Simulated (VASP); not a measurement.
# A slab model of KNbO3 (001), KO below and NbO2 above, 3 units, part 2 of 5

Wanted: how KNbO3 (001), KO below and NbO2 above, 3 units relaxes, and what it costs to take an electron out.

VASP 6.6.1; PBE; plane waves and PAW (K_pv, O, Nb_pv).

So far. Step 2 (Surface relaxation): The run used up its steps with a largest force of 0.11 eV/Å at its last finished step, so it is continued.

**3. Going on with the relaxation**

The relaxation goes on from its last finished geometry.

INCAR

```
SYSTEM = KNbO3
PREC = Normal
ENCUT = 400
EDIFF = 1E-05
NELM = 120
ISMEAR = -1
SIGMA = 0.03
LREAL = Auto
ALGO = Fast
GGA = PE
NBANDS = 69
LASPH = .TRUE.
LORBIT = 11
LWAVE = .FALSE.
LCHARG = .FALSE.
KPAR = 4
IBRION = 2
NSW = 40
ISIF = 2
EDIFFG = -0.03
POTIM = 0.25
MAXMIX = 40
IDIPOL = 3
LDIPOL = .TRUE.
DIPOL = 0.5 0.5 0.507
```

POSCAR

```
KNbO3
1.0
    4.0200000000      0.0000000000      0.0000000000
    0.0000000000      4.0200000000      0.0000000000
    0.0000000000      0.0000000000     28.0500000000
K O Nb
3 9 3
Direct
    0.0000000000      0.0000000000      0.3086246662
    0.0000000000      0.0000000000      0.4595350274
    0.0000000000      0.0000000000      0.6117368913
    0.5000000000      0.5000000000      0.3144216921
    0.0000000000      0.5000000000      0.3876958974
    0.5000000000      0.0000000000      0.3876958974
    0.5000000000      0.5000000000      0.4655247834
    0.0000000000      0.5000000000      0.5393167487
    0.5000000000      0.0000000000      0.5393167487
    0.5000000000      0.5000000000      0.6163814732
    0.0000000000      0.5000000000      0.6916935825
    0.5000000000      0.0000000000      0.6916935825
    0.5000000000      0.5000000000      0.3803129218
    0.5000000000      0.5000000000      0.5316102682
    0.5000000000      0.5000000000      0.6819264502
```

KPOINTS

```
Automatic mesh
0
Gamma
8 8 1
0 0 0
```

Potentials, in the order of the species: K_pv, O and Nb_pv (PBE family, release 64).

On the command line:

```bash
$ mpirun -np 4 vasp_std
```

What it wrote:

```text
[... set-up lines as in an earlier step ...]
 entering main loop
       N       E                     dE             d eps       ncg     rms          rms(c)
DAV:   1     0.115360450738E+04    0.11536E+04   -0.44536E+04  2206   0.115E+03
DAV:   2     0.457836321655E+02   -0.11078E+04   -0.10709E+04  2757   0.485E+02
DAV:   3    -0.136900716455E+03   -0.18268E+03   -0.18081E+03  3188   0.169E+02
DAV:   4    -0.142608027199E+03   -0.57073E+01   -0.56862E+01  3260   0.372E+01
DAV:   5    -0.142689385158E+03   -0.81358E-01   -0.81272E-01  3276   0.536E+00    0.689E+01
RMM:   6    -0.115266762246E+03    0.27423E+02   -0.12929E+02  2815   0.394E+01    0.175E+01
RMM:   7    -0.114176933510E+03    0.10898E+01   -0.10153E+01  2572   0.143E+01    0.197E+01
RMM:   8    -0.113744680511E+03    0.43225E+00   -0.40833E+00  2613   0.824E+00    0.284E+00
RMM:   9    -0.113673883355E+03    0.70797E-01   -0.80019E-01  2835   0.327E+00    0.135E+00
RMM:  10    -0.113663173800E+03    0.10710E-01   -0.14535E-01  2788   0.160E+00    0.141E+00
RMM:  11    -0.113651106212E+03    0.12068E-01   -0.56125E-02  2769   0.102E+00    0.129E+00
RMM:  12    -0.113645891985E+03    0.52142E-02   -0.24753E-02  2874   0.591E-01    0.201E-01
RMM:  13    -0.113644700937E+03    0.11910E-02   -0.84499E-03  2829   0.282E-01    0.156E-01
RMM:  14    -0.113643288548E+03    0.14124E-02   -0.56766E-03  2700   0.221E-01    0.170E-01
RMM:  15    -0.113643866503E+03   -0.57796E-03   -0.20727E-03  2681   0.140E-01    0.105E-01
RMM:  16    -0.113644651259E+03   -0.78476E-03   -0.81938E-04  2549   0.919E-02    0.412E-02
RMM:  17    -0.113644974813E+03   -0.32355E-03   -0.64593E-04  2114   0.582E-02    0.426E-02
RMM:  18    -0.113645535772E+03   -0.56096E-03   -0.30212E-04  2325   0.703E-02    0.452E-02
RMM:  19    -0.113645796876E+03   -0.26110E-03   -0.14389E-04  1996   0.348E-02    0.338E-02
RMM:  20    -0.113645898006E+03   -0.10113E-03   -0.36981E-05  1579   0.347E-02    0.182E-02
RMM:  21    -0.113646156420E+03   -0.25841E-03   -0.53697E-05  1611   0.243E-02    0.179E-02
RMM:  22    -0.113646229475E+03   -0.73055E-04   -0.18997E-05  1344   0.246E-02    0.109E-02
RMM:  23    -0.113646291243E+03   -0.61768E-04   -0.11768E-05  1294   0.169E-02    0.131E-02
RMM:  24    -0.113646350947E+03   -0.59705E-04   -0.11260E-05  1266   0.136E-02    0.546E-03
RMM:  25    -0.113646360599E+03   -0.96514E-05   -0.45948E-06  1210   0.136E-02
   1 F= -.11364636E+03 E0= -.11364636E+03  d E =-.113646E+03
 curvature:   0.00 expect dE= 0.000E+00 dE for cont linesearch  0.000E+00
 trial: gam= 0.00000 g(F)=  0.552E-03 g(S)=  0.000E+00 ort = 0.000E+00 (trialstep = 0.100E+01)
 search vector abs. value=  0.552E-03
 bond charge predicted
       N       E                     dE             d eps       ncg     rms          rms(c)
DAV:   1    -0.113646251655E+03    0.99292E-04   -0.48916E-02  2371   0.126E+00    0.840E-02
RMM:   2    -0.113646593331E+03   -0.34168E-03   -0.47313E-03  2883   0.316E-01    0.787E-02
RMM:   3    -0.113646596993E+03   -0.36624E-05   -0.76755E-04  2391   0.104E-01    0.613E-02
RMM:   4    -0.113646488828E+03    0.10817E-03   -0.21548E-04  2310   0.708E-02    0.607E-02
RMM:   5    -0.113646496558E+03   -0.77298E-05   -0.57075E-05  1703   0.394E-02
   2 F= -.11364650E+03 E0= -.11364650E+03  d E =-.135959E-03
[... from here on, the cycles between the ionic steps are left out ...]
   3 F= -.11364662E+03 E0= -.11364662E+03  d E =-.256217E-03
   4 F= -.11364663E+03 E0= -.11364663E+03  d E =-.270379E-03
   5 F= -.11364687E+03 E0= -.11364687E+03  d E =-.243955E-03
   6 F= -.11364734E+03 E0= -.11364734E+03  d E =-.709993E-03
   7 F= -.11364737E+03 E0= -.11364737E+03  d E =-.743668E-03
   8 F= -.11364762E+03 E0= -.11364762E+03  d E =-.249110E-03
   9 F= -.11364781E+03 E0= -.11364781E+03  d E =-.437384E-03
  10 F= -.11364790E+03 E0= -.11364790E+03  d E =-.896579E-04
  11 F= -.11364812E+03 E0= -.11364812E+03  d E =-.305134E-03
  12 F= -.11364847E+03 E0= -.11364847E+03  d E =-.656702E-03
  13 F= -.11364872E+03 E0= -.11364872E+03  d E =-.911931E-03
  14 F= -.11364890E+03 E0= -.11364890E+03  d E =-.176363E-03
  15 F= -.11364903E+03 E0= -.11364903E+03  d E =-.304663E-03
  16 F= -.11364903E+03 E0= -.11364903E+03  d E =-.303608E-03
  17 F= -.11364909E+03 E0= -.11364908E+03  d E =-.574381E-04
  18 F= -.11364907E+03 E0= -.11364907E+03  d E =-.471796E-04
  19 F= -.11364917E+03 E0= -.11364917E+03  d E =-.918281E-04
  20 F= -.11364922E+03 E0= -.11364922E+03  d E =-.148523E-03
  21 F= -.11364925E+03 E0= -.11364925E+03  d E =-.174930E-03
  22 F= -.11364926E+03 E0= -.11364926E+03  d E =-.185691E-03
  23 F= -.11364927E+03 E0= -.11364927E+03  d E =-.193876E-03
  24 F= -.11364934E+03 E0= -.11364934E+03  d E =-.755825E-04
  25 F= -.11364940E+03 E0= -.11364940E+03  d E =-.130974E-03
  26 F= -.11364934E+03 E0= -.11364934E+03  d E =-.692095E-04
  27 F= -.11364934E+03 E0= -.11364934E+03  d E =-.724142E-04
  28 F= -.11364942E+03 E0= -.11364942E+03  d E =-.146524E-03
  29 F= -.11364941E+03 E0= -.11364941E+03  d E =-.146348E-03
 curvature:  -0.13 expect dE=-0.149E-04 dE for cont linesearch -0.975E-08
 trial: gam= 0.22004 g(F)=  0.113E-03 g(S)=  0.000E+00 ort = 0.801E-05 (trialstep = 0.444E+00)
 search vector abs. value=  0.159E-03
 bond charge predicted
       N       E                     dE             d eps       ncg     rms          rms(c)
DAV:   1    -0.113649448542E+03   -0.37917E-04   -0.27532E-03  2353   0.264E-01    0.164E-02
RMM:   2    -0.113649469355E+03   -0.20814E-04   -0.14003E-04  2246   0.630E-02    0.196E-02
RMM:   3    -0.113649469090E+03    0.26536E-06   -0.18397E-05  1351   0.270E-02
  30 F= -.11364947E+03 E0= -.11364947E+03  d E =-.541160E-04
 trial-energy change:   -0.000054  1 .order   -0.000038   -0.000051   -0.000024
 step:   0.8495(harm=  0.8495)  dis= 0.00087  next Energy=  -113.649464 (dE=-0.488E-04)
 reached required accuracy - stopping structural energy minimisation
```

The job ended after 4.3 min (4 MPI ranks of Intel Xeon 6975P-C (Granite Rapids), shared host; peak memory 1.6 GiB).

Parts of OUTCAR (step 3):

```text
The static configuration has the point symmetry C_4v.

 Found     15 irreducible k-points:

   NELECT =     108.0000    total number of electrons

 dipolmoment           0.000000      0.000000      0.260852 electrons x Angstroem

 E-fermi :  -1.5653

 k-point     1 :       0.0000    0.0000    0.0000
  band No.  band energies     occupation
    ...
     50      -3.3726      2.00000
     51      -3.3726      2.00000
     52      -3.3666      2.00000
     53      -2.7679      2.00000
     54      -2.7679      2.00000
     55      -1.2254      0.00002
     56      -1.0719      0.00000
     57      -0.6188      0.00000
     58       0.1208      0.00000
     59       0.1208      0.00000
    ...

 k-point     2 :       0.1250    0.0000    0.0000
  band No.  band energies     occupation
    ...
     50      -3.6372      2.00000
     51      -3.5857      2.00000
     52      -3.2897      2.00000
     53      -3.0845      2.00000
     54      -2.9302      2.00000
     55      -0.7818      0.00000
     56      -0.6262      0.00000
     57      -0.1645      0.00000
     58       0.0865      0.00000
     59       0.1352      0.00000
    ...

  Total       -7.7226912     -7.7226912     -5.2810311      0.0000000     -0.0000000      0.0000000
  in kB      -27.2957028    -27.2957028    -18.6657024      0.0000000     -0.0000000      0.0000000
  external PRESSURE =     -24.4190360 kB  Pullay stress =       0.0000000 kB

 POSITION                                       TOTAL-FORCE (eV/Angst)
 -----------------------------------------------------------------------------------
      0.00000      0.00000      8.63360        -0.000000     -0.000000     -0.005140
      0.00000      0.00000     12.87973         0.000000      0.000000      0.000483
      0.00000      0.00000     17.16827        -0.000000      0.000000      0.016089
      2.01000      2.01000      8.80103         0.000000      0.000000     -0.022259
      0.00000      2.01000     10.85510        -0.000000      0.000000      0.005678
      2.01000      0.00000     10.85510        -0.000000     -0.000000      0.005678
      2.01000      2.01000     13.06180        -0.000000     -0.000000     -0.010888
      0.00000      2.01000     15.13392        -0.000000     -0.000000     -0.000892
      2.01000      0.00000     15.13392        -0.000000      0.000000     -0.000892
      2.01000      2.01000     17.30499         0.000000      0.000000      0.010214
      0.00000      2.01000     19.42329        -0.000000      0.000000      0.010320
      2.01000      0.00000     19.42329         0.000000     -0.000000      0.010320
      2.01000      2.01000     10.65027         0.000000      0.000000     -0.007345
      2.01000      2.01000     14.91914        -0.000000      0.000000     -0.003553
      2.01000      2.01000     19.14655         0.000000      0.000000     -0.007814
 -----------------------------------------------------------------------------------
    total drift:                               -0.000000      0.000000      0.022620

  FREE ENERGIE OF THE ION-ELECTRON SYSTEM (eV)
  ---------------------------------------------------
  free  energy   TOTEN  =      -113.6494690900 eV

  energy  without entropy=     -113.6494688067  energy(sigma->0) =     -113.64946895

 reached required accuracy - stopping structural energy minimisation

 vacuum level on the upper side and lower side of the slab         3.473         0.557

 total charge
# of ion       s       p       d       tot
------------------------------------------
    1        0.066   6.091   0.088   6.245
    2        0.081   6.149   0.111   6.341
    3        0.081   6.151   0.112   6.344
    4        1.601   3.427   0.000   5.028
    5        1.591   3.487   0.000   5.078
    6        1.591   3.487   0.000   5.078
    7        1.598   3.459   0.000   5.057
    8        1.591   3.483   0.000   5.074
    9        1.591   3.483   0.000   5.074
   10        1.598   3.463   0.000   5.061
   11        1.591   3.450   0.000   5.041
   12        1.591   3.450   0.000   5.041
   13        0.425   6.576   2.812   9.814
   14        0.419   6.571   2.785   9.775
   15        0.414   6.526   2.822   9.761
--------------------------------------------------
tot         15.828  69.254   8.729  93.811

[... 7 parts as in an earlier step ...]

[... 6 further parts left out ...]
```

The gap is read on the k-mesh alone, so it is an upper bound where the band edges lie off the mesh. The run keeps the 8 symmetry operations of its start, so it cannot find a distortion of lower symmetry.

Relaxation path (22 of 30):

```
step  energy less that of the first step (eV)  largest force (eV/Å)
   1                                   0.0000                0.1036
   2                                  -0.0001                0.0675
   4                                  -0.0003                0.0583
   5                                  -0.0005                0.0419
   7                                  -0.0010                0.0675
   8                                  -0.0013                0.0573
   9                                  -0.0015                0.1624
  11                                  -0.0018                0.1367
  12                                  -0.0021                0.1291
  13                                  -0.0024                0.1171
  15                                  -0.0027                0.0712
  16                                  -0.0027                0.0632
  18                                  -0.0027                0.0655
  19                                  -0.0028                0.0639
  20                                  -0.0029                0.0481
  22                                  -0.0029                0.0589
  23                                  -0.0029                0.0734
  24                                  -0.0030                0.0422
  26                                  -0.0030                0.0336
  27                                  -0.0030                0.0452
  29                                  -0.0031                0.0337
  30                                  -0.0031                0.0223
```

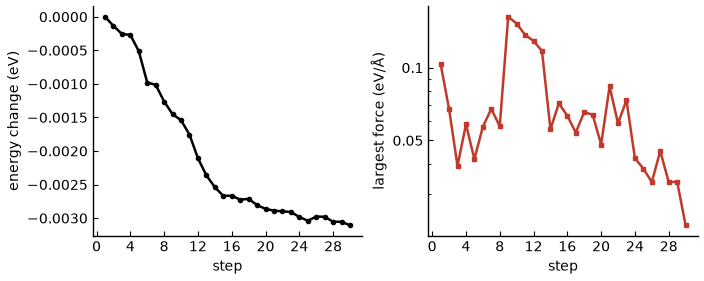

Energy and largest force along the relaxation.

The atoms that moved most (Å):

```
atom     dx     dy      dz  length
  K1  0.000  0.000  -0.023   0.023
 O12  0.000  0.000   0.021   0.021
 O11  0.000  0.000   0.021   0.021
  O5  0.000  0.000  -0.020   0.020
  O6  0.000  0.000  -0.020   0.020
Nb15  0.000  0.000   0.019   0.019
  O4  0.000  0.000  -0.018   0.018
Nb13  0.000  0.000  -0.018   0.018
```

Final coordinates:

```xyz
15
Lattice="4.0200 0.0000 0.0000 0.0000 4.0200 0.0000 0.0000 0.0000 28.0500" Properties=species:S:1:pos:R:3
K     0.0000    0.0000    8.6336
K     0.0000    0.0000   12.8797
K     0.0000    0.0000   17.1683
O     2.0100    2.0100    8.8010
O     0.0000    2.0100   10.8551
O     2.0100    0.0000   10.8551
O     2.0100    2.0100   13.0618
O     0.0000    2.0100   15.1339
O     2.0100    0.0000   15.1339
O     2.0100    2.0100   17.3050
O     0.0000    2.0100   19.4233
O     2.0100    0.0000   19.4233
Nb    2.0100    2.0100   10.6503
Nb    2.0100    2.0100   14.9191
Nb    2.0100    2.0100   19.1465
```

This step gave:

| Item | Value |
| --- | --- |
| electronic cycles | 140 |
| electrons | 108 |
| free energy (TOTEN) | -113.6495 eV |
| Fermi energy | -1.565 eV |
| metallic | no |
| dipole moment | 0, 0, 0.2609 e·Å |
| gap on the k-mesh | 0.6820 eV |
| least direct gap on the k-mesh | 1.542 eV |

The run ended after 30 ionic steps, 0.003 eV below its first step, once the forces on the free atoms met EDIFFG = -0.03.

VASP counts the dipole in electrons times Å, so a positive number points the physical dipole along −c.

(Continued in part 3 of 5.)

[Lines on the potential files, build, host, timing and source positions are cut from VASP's logs without a mark.]

[Logs are printed without paths, hosts, clocks, repeated set-up lines and the standing remarks that a program may print on its own settings, such as how far it seeks lower states.]

[Hosts, paths, dates, database ids (printed as entryN), source tags and the programs' standing remarks are cut or masked in the printed files.]

[Runs that stopped without an error message from VASP are left out.]

[In band tables of VASP the shares of atoms and orbitals are scaled to a sum of 1 inside the atoms' spheres.]
